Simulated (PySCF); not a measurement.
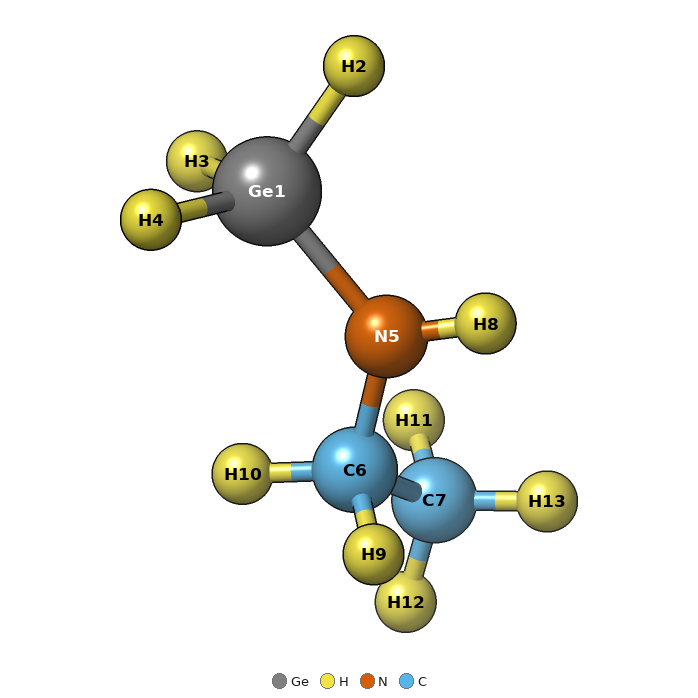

The computed structure is the end point of a PBE0-D3(BJ)/def2-SVP optimisation. No frequency run is at hand to confirm it as a minimum. Level of theory: PBE/pcJ-1 (pcSseg-1 on Ge) indirect spin-spin coupling, non-relativistic, gas phase (PySCF 2.14.0). Isotopes: 13C, 1H, 15N.

Give the spin–spin coupling constants of these pairs, with the number of bonds between them: N5/C6, N5/H8, H2/N5, H3/N5, H4/N5, N5/H10, N5/H9, N5/H12, N5/H13, N5/H11.

```json
{"pair": "N5, C6", "bonds apart": "1", "J (Hz)": "−7.9"}
{"pair": "N5, H8", "bonds apart": "1", "J (Hz)": "−82.3"}
{"pair": "H2, N5", "bonds apart": "2", "J (Hz)": "−5.2"}
{"pair": "H3, N5", "bonds apart": "2", "J (Hz)": "−4.5"}
{"pair": "H4, N5", "bonds apart": "2", "J (Hz)": "−5.4"}
{"pair": "N5, H10", "bonds apart": "2", "J (Hz)": "−1.0"}
{"pair": "N5, H9", "bonds apart": "2", "J (Hz)": "−0.6"}
{"pair": "N5, H12", "bonds apart": "3", "J (Hz)": "−7.2"}
{"pair": "N5, H13", "bonds apart": "3", "J (Hz)": "−1.8"}
{"pair": "N5, H11", "bonds apart": "3", "J (Hz)": "−1.1"}
```

Run time: the PBE/pcJ-1 Ge:pcSseg-1 indirect spin-spin coupling run behind this (13 atoms in its input) needed 26 s of wall time on one thread of Arm Neoverse V1, with a peak memory of 0.7 GiB. The host was shared with other jobs.
